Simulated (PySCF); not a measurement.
# NdH₄O₂ (+3): ligand-field states

What do calculations give for the ligand-field states of NdH₄O₂ (+3)?

Computed with PySCF 2.14.0 and routines of our own; the level stands in each step. Atoms count from 0.

## 1. The system as given

7 atoms, charge 3, states of the metal's open shell are computed; geometry from: model geometry, bond lengths from ionic radii.

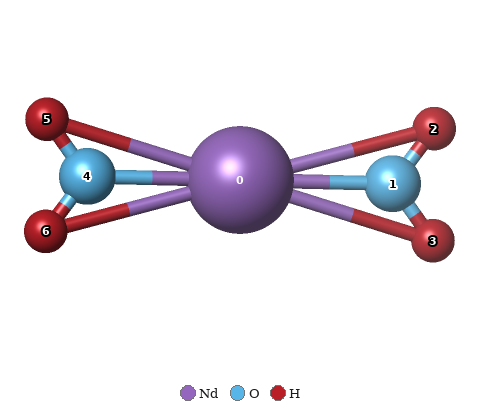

The starting geometry (neodymium purple, oxygen blue, hydrogen red); sticks join atoms by distance alone.

## 2. Ligand-field states: state-averaged CASSCF

The job: settings as JSON, then the geometry in Å.

```
{"job": {"kind": "lf", "basis": {"metal": "x2c-TZVPall", "ligand": "x2c-SVPall"}, "nevpt": false}, "charge": 3, "metal": "Nd", "open_shell": "f3"}
Nd     0.000000     0.000000     0.000000
O      0.000000     0.000000     2.143000
H      0.775000     0.000000     2.718000
H     -0.775000     0.000000     2.718000
O      0.000000     0.000000    -2.143000
H      0.775000     0.000000    -2.718000
H     -0.775000     0.000000    -2.718000
```

With the program's defaults for keys left out, this is: state-averaged CASSCF of the metal f shell, state-interaction spin-orbit coupling.

Launch:

```sh
> OMP_NUM_THREADS=1 python lf_run.py task.json out
```

The driver reads the jobs from task.json and runs them one after another.

The program printed:

```text
basis functions 152, electrons 77, active (3e, 7o)
stage 1: DIIS on the effective Fock matrix, level shift 0.30
cycle   1  E = -9768.3966203816  dE = -9.768e+03  max|g| = 3.571e+00
cycle   2  E = -9770.5308564040  dE = -2.134e+00  max|g| = 1.439e+00
cycle   3  E = -9770.4067493106  dE =  1.241e-01  max|g| = 1.324e+00
cycle   4  E = -9770.9183619057  dE = -5.116e-01  max|g| = 2.557e-01
cycle   5  E = -9770.8784739871  dE =  3.989e-02  max|g| = 5.573e-01
cycle   6  E = -9770.8591428517  dE =  1.933e-02  max|g| = 6.233e-01
cycle   7  E = -9770.8839274829  dE = -2.478e-02  max|g| = 5.201e-01
cycle   8  E = -9770.9152130318  dE = -3.129e-02  max|g| = 3.698e-01
cycle   9  E = -9770.9479715506  dE = -3.276e-02  max|g| = 1.217e-01
cycle  10  E = -9770.9516371629  dE = -3.666e-03  max|g| = 6.296e-02
cycle  11  E = -9770.9511420082  dE =  4.952e-04  max|g| = 7.528e-02
cycle  12  E = -9770.9511634109  dE = -2.140e-05  max|g| = 7.158e-02
cycle  13  E = -9770.9512695564  dE = -1.061e-04  max|g| = 6.582e-02
cycle  14  E = -9770.9514421295  dE = -1.726e-04  max|g| = 5.657e-02
cycle  15  E = -9770.9516951270  dE = -2.530e-04  max|g| = 5.752e-02
cycle  16  E = -9770.9515409445  dE =  1.542e-04  max|g| = 6.908e-02
stage 2: quasi-Newton rotations from the point of smallest gradient
cycle  18  E = -9770.9527570434  dE = -1.315e-03  max|g| = 1.223e-02
cycle  19  E = -9770.9529187386  dE = -1.617e-04  max|g| = 6.737e-03
cycle  20  E = -9770.9529418552  dE = -2.312e-05  max|g| = 1.345e-03
cycle  21  E = -9770.9529427140  dE = -8.589e-07  max|g| = 3.511e-04
cycle  22  E = -9770.9529427873  dE = -7.322e-08  max|g| = 8.610e-05
cycle  23  E = -9770.9529427908  dE = -3.545e-09  max|g| = 2.147e-05
cycle  24  E = -9770.9529427910  dE = -2.037e-10  max|g| = 5.897e-06
converged average energy = -9770.9529427910

 mult deg   label        CASSCF/cm-1   NEVPT2/cm-1
   4   1   4B1u                0.0
   4   1   4Au                 0.0
   4   1   4B2u              846.4
   4   1   4B3u              846.4
   4   1   4Au              1061.6
   4   1   4B1u             1083.4
   4   1   4Au              1319.4
   4   1   4B1u             1320.5
   4   1   4B2u             1493.1
   4   1   4B3u             1817.1
   4   1   4B2u             1965.1
   4   1   4B3u             1965.1
   4   1   4Au              1978.6
   4   1   4B1u            14281.2
   2   2   2H              15026.8
   4   1   4B2u            15038.8
   2   1   2B3u            15064.5
   2   1   2B2u            15070.0
   2   1   2B1u            15087.5
   2   1   2Au             15117.4
   2   1   2B1u            15135.8
   2   1   2B3u            15213.3
   2   1   2B2u            15213.6
   2   1   2B1u            15342.6
   2   1   2Au             15342.6
   4   1   4Au             15420.9
   4   1   4B3u            15426.7
   4   1   4Au             15597.4
   4   1   4B1u            15601.5
   4   1   4B2u            15842.2
   4   1   4B3u            15845.9
   2   1   2Au             19306.8
   2   1   2B3u            19370.2
   2   1   2B2u            19495.2
   2   1   2B1u            19570.7
   2   1   2Au             19615.6
   2   1   2B3u            19898.8
   2   1   2B2u            19902.6
   2   2   2K              20415.3
   2   1   2B1u            20517.0
   2   1   2Au             20517.0
   2   1   2B1u            21624.5
   2   1   2Au             21624.5
   2   1   2B3u            22378.8
   2   1   2B2u            22378.9
   2   1   2B1u            22840.7
   2   1   2Au             22866.9
   2   1   2B3u            22909.1
   4   1   4Au             22978.9
   4   1   4B1u            22985.0
   2   1   2B1u            23000.0
   2   1   2B2u            23082.8
   2   1   2Au             23220.9
   2   1   2B3u            23273.0
   2   1   2B1u            23286.1
   2   1   2B2u            23311.8
   4   1   4B2u            23631.9
   4   1   4B3u            23813.0
   4   1   4B2u            23980.5
   4   1   4B1u            24091.3

spin-orbit levels / cm-1
      0.00  x2  4B1u 0.45 4Au 0.45 4B2u 0.03
    835.18  x2  4B3u 0.20 4B2u 0.20 4Au 0.18
    876.03  x2  4B1u 0.20 4B2u 0.19 4B3u 0.19
   1224.44  x2  4B2u 0.17 4B3u 0.17 4Au 0.16
   1322.19  x2  4B3u 0.23 4Au 0.23 4B2u 0.20
   2018.35  x2  4B1u 0.41 4Au 0.41 4B2u 0.05
   2916.09  x2  4B1u 0.23 4Au 0.23 4B2u 0.13
   2965.21  x2  4Au 0.19 4B1u 0.17 4B3u 0.12
   2993.15  x2  4B2u 0.20 4B2u 0.16 4B3u 0.15
   3060.61  x2  4Au 0.17 4B3u 0.17 4B2u 0.16
   3144.83  x2  4B3u 0.24 4Au 0.21 4B1u 0.18
   4002.16  x2  4B1u 0.43 4Au 0.43 4B2u 0.04
   4988.73  x2  4Au 0.20 4Au 0.18 4B1u 0.18
   4997.38  x2  4B2u 0.21 4B2u 0.19 4B3u 0.14
   5081.37  x2  4B3u 0.25 4B2u 0.22 4B3u 0.21
   5111.63  x2  4B2u 0.21 4Au 0.19 4B3u 0.19
   5156.78  x2  4Au 0.35 4Au 0.19 4B1u 0.18
   5289.78  x2  4B3u 0.31 4B2u 0.23 4Au 0.17
   5974.69  x2  4B1u 0.45 4Au 0.45
   6952.85  x2  4B2u 0.22 4B3u 0.22 4Au 0.17
   7097.95  x2  4Au 0.20 4B1u 0.20 4B3u 0.17
   7150.23  x2  4Au 0.21 4B2u 0.20 4B1u 0.17
   7441.15  x2  4B2u 0.36 4Au 0.28 4B1u 0.13
   7464.24  x2  4Au 0.25 4B1u 0.25 4B3u 0.22
   7669.47  x2  4B3u 0.46 4B2u 0.46
   7749.27  x2  4Au 0.47 4B3u 0.42 4B2u 0.06
  15801.42  x2  4B1u 0.46 4B2u 0.13 4B3u 0.07
  16045.72  x2  2B2u 0.22 2B1u 0.22 4B2u 0.17
  16269.32  x2  2Au 0.16 2B1u 0.15 2B1u 0.10
  16312.73  x2  2Au 0.21 2B1u 0.21 2B3u 0.07
```

Run time: 14 s. Hardware: 1 thread of Arm Neoverse V2, shared host; peak memory 0.38 GiB.

Warnings kept with the result: spin Hamiltonian not valid, low-lying orbital states.

From this job:

```csv
quantity,value
spin-orbit constant ζ,925 cm⁻¹
```

Powder susceptibility:

```csv
T (K),χT (cm³ K/mol),μ(eff)
2,1.159,3.04
5,1.161,3.05
10,1.165,3.05
20,1.172,3.06
30,1.179,3.07
50,1.194,3.09
75,1.211,3.11
100,1.229,3.13
150,1.265,3.18
200,1.301,3.23
250,1.337,3.27
300,1.374,3.31
```

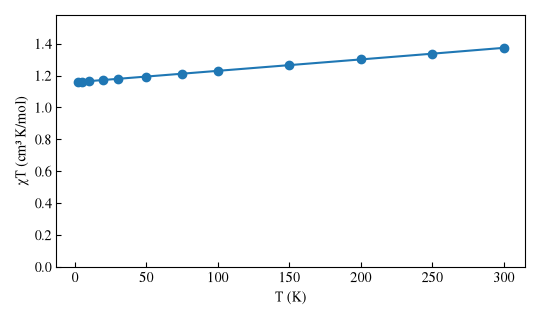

χT against temperature.

## 3. Ligand-field states: state-averaged CASSCF (soc bare)

The job: settings as JSON, then the geometry in Å.

```
{"job": {"kind": "lf", "basis": {"metal": "x2c-TZVPall", "ligand": "x2c-SVPall"}, "nevpt": false, "soc": "bare"}, "charge": 3, "metal": "Nd", "open_shell": "f3"}
Nd     0.000000     0.000000     0.000000
O      0.000000     0.000000     2.143000
H      0.775000     0.000000     2.718000
H     -0.775000     0.000000     2.718000
O      0.000000     0.000000    -2.143000
H      0.775000     0.000000    -2.718000
H     -0.775000     0.000000    -2.718000
```

Method: state-averaged CASSCF of the metal f shell, state-interaction spin-orbit coupling.

The program printed:

```text
basis functions 152, electrons 77, active (3e, 7o)
stage 1: DIIS on the effective Fock matrix, level shift 0.30
cycle   1  E = -9768.3966203816  dE = -9.768e+03  max|g| = 3.571e+00
cycle   2  E = -9770.5308564040  dE = -2.134e+00  max|g| = 1.439e+00
cycle   3  E = -9770.4067493106  dE =  1.241e-01  max|g| = 1.324e+00
cycle   4  E = -9770.9183619057  dE = -5.116e-01  max|g| = 2.557e-01
cycle   5  E = -9770.8784739871  dE =  3.989e-02  max|g| = 5.573e-01
cycle   6  E = -9770.8591428517  dE =  1.933e-02  max|g| = 6.233e-01
cycle   7  E = -9770.8839274829  dE = -2.478e-02  max|g| = 5.201e-01
cycle   8  E = -9770.9152130318  dE = -3.129e-02  max|g| = 3.698e-01
cycle   9  E = -9770.9479715506  dE = -3.276e-02  max|g| = 1.217e-01
cycle  10  E = -9770.9516371629  dE = -3.666e-03  max|g| = 6.296e-02
cycle  11  E = -9770.9511420082  dE =  4.952e-04  max|g| = 7.528e-02
cycle  12  E = -9770.9511634109  dE = -2.140e-05  max|g| = 7.158e-02
cycle  13  E = -9770.9512695564  dE = -1.061e-04  max|g| = 6.582e-02
cycle  14  E = -9770.9514421295  dE = -1.726e-04  max|g| = 5.657e-02
cycle  15  E = -9770.9516951270  dE = -2.530e-04  max|g| = 5.752e-02
cycle  16  E = -9770.9515409445  dE =  1.542e-04  max|g| = 6.908e-02
stage 2: quasi-Newton rotations from the point of smallest gradient
cycle  18  E = -9770.9527570434  dE = -1.315e-03  max|g| = 1.223e-02
cycle  19  E = -9770.9529187386  dE = -1.617e-04  max|g| = 6.737e-03
cycle  20  E = -9770.9529418552  dE = -2.312e-05  max|g| = 1.345e-03
cycle  21  E = -9770.9529427140  dE = -8.589e-07  max|g| = 3.511e-04
cycle  22  E = -9770.9529427873  dE = -7.322e-08  max|g| = 8.610e-05
cycle  23  E = -9770.9529427908  dE = -3.545e-09  max|g| = 2.147e-05
cycle  24  E = -9770.9529427910  dE = -2.037e-10  max|g| = 5.897e-06
converged average energy = -9770.9529427910

 mult deg   label        CASSCF/cm-1   NEVPT2/cm-1
   4   1   4B1u                0.0
   4   1   4Au                 0.0
   4   1   4B2u              846.4
   4   1   4B3u              846.4
   4   1   4Au              1061.6
   4   1   4B1u             1083.4
   4   1   4Au              1319.4
   4   1   4B1u             1320.5
   4   1   4B2u             1493.1
   4   1   4B3u             1817.1
   4   1   4B2u             1965.1
   4   1   4B3u             1965.1
   4   1   4Au              1978.6
   4   1   4B1u            14281.2
   2   2   2H              15026.8
   4   1   4B2u            15038.8
   2   1   2B3u            15064.5
   2   1   2B2u            15070.0
   2   1   2B1u            15087.5
   2   1   2Au             15117.4
   2   1   2B1u            15135.8
   2   1   2B3u            15213.3
   2   1   2B2u            15213.6
   2   1   2B1u            15342.6
   2   1   2Au             15342.6
   4   1   4Au             15420.9
   4   1   4B3u            15426.7
   4   1   4Au             15597.4
   4   1   4B1u            15601.5
   4   1   4B2u            15842.2
   4   1   4B3u            15845.9
   2   1   2Au             19306.8
   2   1   2B3u            19370.2
   2   1   2B2u            19495.2
   2   1   2B1u            19570.7
   2   1   2Au             19615.6
   2   1   2B3u            19898.8
   2   1   2B2u            19902.6
   2   2   2K              20415.3
   2   1   2B1u            20517.0
   2   1   2Au             20517.0
   2   1   2B1u            21624.5
   2   1   2Au             21624.5
   2   1   2B3u            22378.8
   2   1   2B2u            22378.9
   2   1   2B1u            22840.7
   2   1   2Au             22866.9
   2   1   2B3u            22909.1
   4   1   4Au             22978.9
   4   1   4B1u            22985.0
   2   1   2B1u            23000.0
   2   1   2B2u            23082.8
   2   1   2Au             23220.9
   2   1   2B3u            23273.0
   2   1   2B1u            23286.1
   2   1   2B2u            23311.8
   4   1   4B2u            23631.9
   4   1   4B3u            23813.0
   4   1   4B2u            23980.5
   4   1   4B1u            24091.3

spin-orbit levels / cm-1
      0.00  x2  4B1u 0.40 4Au 0.40 2H 0.06
    734.26  x2  4Au 0.18 4B1u 0.18 4B3u 0.18
    787.87  x2  4B1u 0.19 4Au 0.18 4B2u 0.15
   1151.90  x2  4B2u 0.22 4B3u 0.22 4Au 0.15
   1197.49  x2  4Au 0.26 4B3u 0.26 4B2u 0.18
   4525.36  x2  4B1u 0.40 4Au 0.40 4B2u 0.07
   5329.05  x2  4B1u 0.21 4Au 0.20 4B2u 0.10
   5392.64  x2  4B3u 0.19 4Au 0.14 4B3u 0.13
   5403.17  x2  4B1u 0.19 4B2u 0.13 4B2u 0.13
   5473.25  x2  4Au 0.19 4B2u 0.16 4B3u 0.15
   5577.96  x2  4B3u 0.26 4Au 0.21 4B1u 0.16
   8811.17  x2  4B1u 0.42 4Au 0.42 4B2u 0.05
   9736.18  x2  4Au 0.21 4B1u 0.20 4Au 0.18
   9771.08  x2  4B2u 0.26 4B2u 0.21 4B3u 0.17
   9848.30  x2  4B3u 0.26 4B3u 0.24 4B2u 0.15
   9856.73  x2  4B2u 0.27 4Au 0.18 4B1u 0.15
   9917.09  x2  4Au 0.29 4B1u 0.19 4Au 0.16
  10067.12  x2  4B3u 0.31 4Au 0.20 4B2u 0.16
  12813.17  x2  4B1u 0.46 4Au 0.46 2K 0.05
  13839.21  x2  4B2u 0.22 4B3u 0.22 4Au 0.16
  13956.87  x2  4B3u 0.20 4B2u 0.20 4Au 0.19
  14007.96  x2  4Au 0.24 4B2u 0.19 4B1u 0.19
  14280.80  x2  4B2u 0.35 4Au 0.22 4B1u 0.15
  14311.77  x2  4Au 0.27 4B1u 0.27 4B2u 0.18
  14455.88  x2  4B3u 0.42 4B2u 0.42 4B1u 0.04
  14618.06  x2  4Au 0.43 4B3u 0.40 4B2u 0.05
  16737.92  x2  4B1u 0.33 4B2u 0.18 4B3u 0.12
  17320.85  x2  4B2u 0.17 4B3u 0.17 4B1u 0.11
  17479.35  x2  2B2u 0.19 2B1u 0.18 2B3u 0.11
  17767.81  x2  2Au 0.14 2B1u 0.13 2B3u 0.08
```

Wall time 8.8 s (1 thread of Arm Neoverse V2, shared host); peak memory 0.39 GiB.

Warnings kept with the result: spin Hamiltonian not valid, low-lying orbital states.

In short:

```csv
quantity,value
spin-orbit constant ζ,1943 cm⁻¹
```

Powder susceptibility:

```csv
T (K),χT (cm³ K/mol),μ(eff)
2,1.250,3.16
20,1.260,3.17
100,1.305,3.23
300,1.418,3.37
```

## 4. Ligand-field states: state-averaged CASSCF (shift 0)

The job: settings as JSON, then the geometry in Å.

```
{"job": {"kind": "lf", "basis": {"metal": "x2c-TZVPall", "ligand": "x2c-SVPall"}, "nevpt": false, "shift": 0}, "charge": 3, "metal": "Nd", "open_shell": "f3"}
Nd     0.000000     0.000000     0.000000
O      0.000000     0.000000     2.143000
H      0.775000     0.000000     2.718000
H     -0.775000     0.000000     2.718000
O      0.000000     0.000000    -2.143000
H      0.775000     0.000000    -2.718000
H     -0.775000     0.000000    -2.718000
```

Level: state-averaged CASSCF of the metal f shell, state-interaction spin-orbit coupling.

The program printed:

```text
basis functions 152, electrons 77, active (3e, 7o)
stage 1: DIIS on the effective Fock matrix, level shift 0.00
cycle   1  E = -9768.3966203816  dE = -9.768e+03  max|g| = 3.571e+00
cycle   2  E = -9769.5483829944  dE = -1.152e+00  max|g| = 1.910e+00
cycle   3  E = -9770.1829326278  dE = -6.345e-01  max|g| = 1.788e+00
cycle   4  E = -9770.7692981911  dE = -5.864e-01  max|g| = 6.186e-01
cycle   5  E = -9769.9511962777  dE =  8.181e-01  max|g| = 1.593e+00
cycle   6  E = -9769.9429217107  dE =  8.275e-03  max|g| = 1.584e+00
cycle   7  E = -9770.0571994513  dE = -1.143e-01  max|g| = 1.634e+00
cycle   8  E = -9770.0511673781  dE =  6.032e-03  max|g| = 1.575e+00
cycle   9  E = -9769.5769984281  dE =  4.742e-01  max|g| = 1.008e+00
cycle  10  E = -9769.7877286194  dE = -2.107e-01  max|g| = 1.077e+00
cycle  11  E = -9769.7967146171  dE = -8.986e-03  max|g| = 1.112e+00
cycle  12  E = -9770.1998673251  dE = -4.032e-01  max|g| = 1.332e+00
cycle  13  E = -9770.0170887655  dE =  1.828e-01  max|g| = 8.178e-01
cycle  14  E = -9770.0092530840  dE =  7.836e-03  max|g| = 5.653e-01
cycle  15  E = -9769.9997762550  dE =  9.477e-03  max|g| = 1.766e-01
stage 2: quasi-Newton rotations from the point of smallest gradient
cycle  17  E = -9770.0974444820  dE = -9.767e-02  max|g| = 5.519e-01
cycle  18  E = -9770.1829809080  dE = -8.554e-02  max|g| = 6.090e-01
cycle  20  E = -9770.4666611846  dE = -2.837e-01  max|g| = 4.051e-01
cycle  21  E = -9770.8017142743  dE = -3.351e-01  max|g| = 3.007e-01
cycle  23  E = -9770.9219350386  dE = -1.202e-01  max|g| = 2.434e-01
cycle  24  E = -9770.9520473590  dE = -3.011e-02  max|g| = 3.625e-02
cycle  25  E = -9770.9528448743  dE = -7.975e-04  max|g| = 8.412e-03
cycle  26  E = -9770.9529354012  dE = -9.053e-05  max|g| = 4.270e-03
cycle  27  E = -9770.9529422763  dE = -6.875e-06  max|g| = 6.276e-04
cycle  28  E = -9770.9529427353  dE = -4.590e-07  max|g| = 3.119e-04
cycle  29  E = -9770.9529427874  dE = -5.205e-08  max|g| = 8.738e-05
cycle  30  E = -9770.9529427908  dE = -3.405e-09  max|g| = 1.607e-05
cycle  31  E = -9770.9529427910  dE = -2.292e-10  max|g| = 4.339e-06
converged average energy = -9770.9529427910

 mult deg   label        CASSCF/cm-1   NEVPT2/cm-1
   4   1   4B1u                0.0
   4   1   4Au                 0.0
   4   1   4B2u              846.4
   4   1   4B3u              846.4
   4   1   4Au              1061.6
   4   1   4B1u             1083.4
   4   1   4Au              1319.4
   4   1   4B1u             1320.5
   4   1   4B2u             1493.1
   4   1   4B3u             1817.1
   4   1   4B2u             1965.1
   4   1   4B3u             1965.1
   4   1   4Au              1978.6
   4   1   4B1u            14281.2
   2   2   2H              15026.8
   4   1   4B2u            15038.8
   2   1   2B3u            15064.6
   2   1   2B2u            15070.0
   2   1   2B1u            15087.5
   2   1   2Au             15117.4
   2   1   2B1u            15135.8
   2   1   2B3u            15213.3
   2   1   2B2u            15213.6
   2   1   2B1u            15342.6
   2   1   2Au             15342.6
   4   1   4Au             15420.9
   4   1   4B3u            15426.7
   4   1   4Au             15597.4
   4   1   4B1u            15601.5
   4   1   4B2u            15842.2
   4   1   4B3u            15846.0
   2   1   2Au             19306.8
   2   1   2B3u            19370.2
   2   1   2B2u            19495.2
   2   1   2B1u            19570.8
   2   1   2Au             19615.6
   2   1   2B3u            19898.8
   2   1   2B2u            19902.7
   2   2   2K              20415.3
   2   1   2B1u            20517.1
   2   1   2Au             20517.1
   2   1   2B1u            21624.5
   2   1   2Au             21624.5
   2   1   2B3u            22378.8
   2   1   2B2u            22378.9
   2   1   2B1u            22840.7
   2   1   2Au             22866.9
   2   1   2B3u            22909.1
   4   1   4Au             22979.0
   4   1   4B1u            22985.0
   2   1   2B1u            23000.0
   2   1   2B2u            23082.8
   2   1   2Au             23220.9
   2   1   2B3u            23273.0
   2   1   2B1u            23286.1
   2   1   2B2u            23311.8
   4   1   4B2u            23631.9
   4   1   4B3u            23813.0
   4   1   4B2u            23980.5
   4   1   4B1u            24091.3

spin-orbit levels / cm-1
      0.00  x2  4B1u 0.45 4Au 0.45 4B2u 0.03
    835.18  x2  4B3u 0.20 4B2u 0.20 4Au 0.18
    876.03  x2  4B1u 0.20 4B2u 0.19 4B3u 0.19
   1224.45  x2  4B2u 0.17 4B3u 0.17 4Au 0.16
   1322.19  x2  4B3u 0.23 4Au 0.23 4B2u 0.20
   2018.35  x2  4B1u 0.41 4Au 0.41 4B2u 0.05
   2916.09  x2  4B1u 0.23 4Au 0.23 4B2u 0.13
   2965.21  x2  4Au 0.19 4B1u 0.17 4B3u 0.12
   2993.15  x2  4B2u 0.20 4B2u 0.16 4B3u 0.15
   3060.61  x2  4Au 0.17 4B3u 0.17 4B2u 0.16
   3144.83  x2  4B3u 0.24 4Au 0.21 4B1u 0.18
   4002.17  x2  4B1u 0.43 4Au 0.43 4B2u 0.04
   4988.73  x2  4Au 0.20 4Au 0.18 4B1u 0.18
   4997.39  x2  4B2u 0.21 4B2u 0.19 4B3u 0.14
   5081.37  x2  4B3u 0.25 4B2u 0.22 4B3u 0.21
   5111.63  x2  4B2u 0.21 4Au 0.19 4B3u 0.19
   5156.79  x2  4Au 0.35 4Au 0.19 4B1u 0.18
   5289.79  x2  4B3u 0.31 4B2u 0.23 4Au 0.17
   5974.69  x2  4B1u 0.45 4Au 0.45
   6952.86  x2  4B2u 0.22 4B3u 0.22 4Au 0.17
   7097.96  x2  4Au 0.20 4B1u 0.20 4B3u 0.17
   7150.24  x2  4Au 0.21 4B2u 0.20 4B1u 0.17
   7441.16  x2  4B2u 0.36 4Au 0.28 4B1u 0.13
   7464.25  x2  4Au 0.25 4B1u 0.25 4B3u 0.22
   7669.48  x2  4B3u 0.46 4B2u 0.46
   7749.28  x2  4Au 0.47 4B3u 0.42 4B2u 0.06
  15801.43  x2  4B1u 0.46 4B2u 0.13 4B3u 0.07
  16045.74  x2  2B2u 0.22 2B1u 0.22 4B2u 0.17
  16269.34  x2  2Au 0.16 2B1u 0.15 2B1u 0.10
  16312.74  x2  2Au 0.21 2B1u 0.21 2B3u 0.07
```

Wall time 11 s (1 thread of Arm Neoverse V2, shared host); peak memory 0.4 GiB.

Warnings kept with the result: spin Hamiltonian not valid, low-lying orbital states.

From this job:

```csv
quantity,value
spin-orbit constant ζ,925 cm⁻¹
```

Powder susceptibility:

```csv
T (K),χT (cm³ K/mol),μ(eff)
2,1.159,3.04
20,1.172,3.06
100,1.229,3.13
300,1.374,3.31
```

(Continued in part 2 of 2.)
